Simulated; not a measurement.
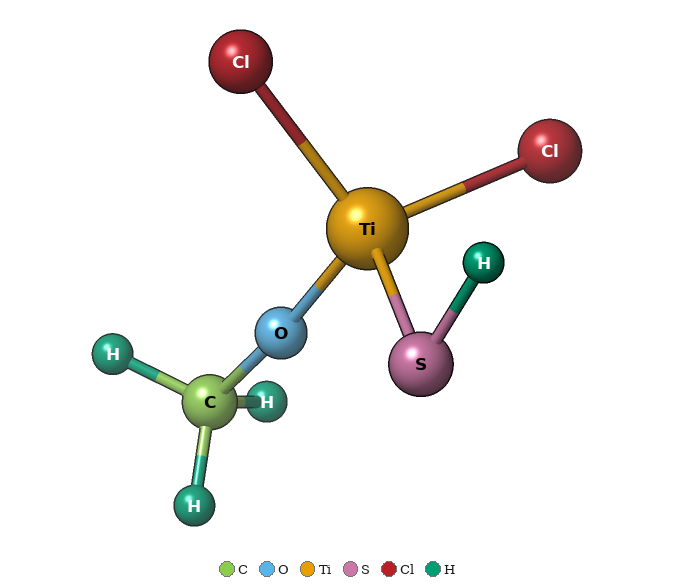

Charge 0, singlet. Computed geometry: PBE0-D4/def2-TZVP optimisation. No frequency run is at hand to confirm it as a minimum. Program: an electronic-structure code.

Tabulate HOMO–LUMO gap (eV), dipole (D), HOMO energy (eV) at these levels: B3LYP-D4/def2-TZVPP; PBE-D4/def2-TZVPP; r2SCAN-D4/def2-TZVPP; ωB97M-V/def2-TZVPP.

| level | HOMO–LUMO gap (eV) | dipole (D) | HOMO energy (eV) |
| --- | --- | --- | --- |
| B3LYP-D4/def2-TZVPP | 4.67 | 2.92 | −7.55 |
| PBE-D4/def2-TZVPP | 3.07 | 2.98 | −6.60 |
| r2SCAN-D4/def2-TZVPP | 3.40 | 2.98 | −6.90 |
| ωB97M-V/def2-TZVPP | 9.41 | 2.91 | −9.93 |

Time and hardware: 4 timed runs behind this took 3.6 to 12 s of wall time each, on one NVIDIA H100 GPU, with 2 threads of AMD EPYC 7R13. Shared hosts and GPUs; development build.
